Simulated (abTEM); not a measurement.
# Simulated microscope pictures of MnTlCl₃ along [001]

MnTlCl₃, cubic, space group Pm3̄m (No. 221), a = 5.059 Å. Multislice simulation (abTEM) with 200 keV electrons focused to a probe of 25 mrad half-angle, through 20 Å of crystal along [001], averaged over 2 snapshots of vibrating atoms. The potential is that of free atoms plus the change by bonding from a PBE density from GPAW (a 450 eV cutoff and 4 × 4 × 4 k-points). The annular bright-field detector collects from 12 to 25 mrad.

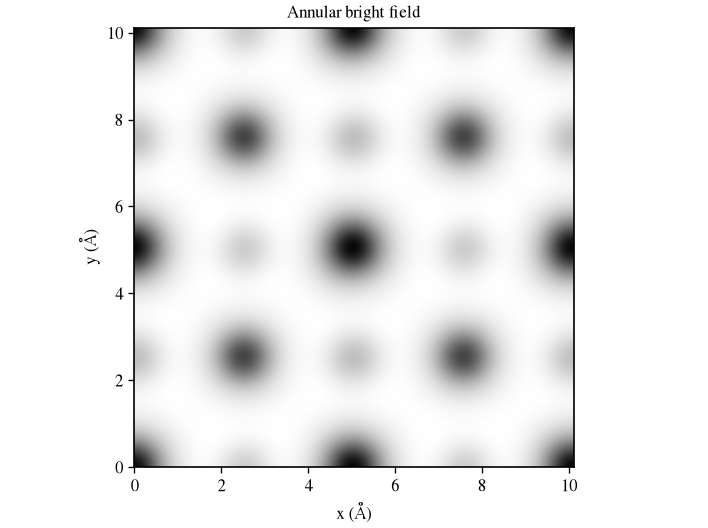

In the annular bright field atoms are dark: the Tl column lies about 28 % under the open gap, Mn/Cl about 21 % and Cl about 6 %. In the length of one repeat the Mn/Cl column holds two atoms and the Tl column one.

The structure is taken as given: this run doesn't tell whether it is the form that the compound takes at room conditions.

The run (abTEM, STEM image, MnTlCl3) took 47 s on 1 thread of Intel Xeon Platinum 8375C at 2.90GHz (Ice Lake), shared host.
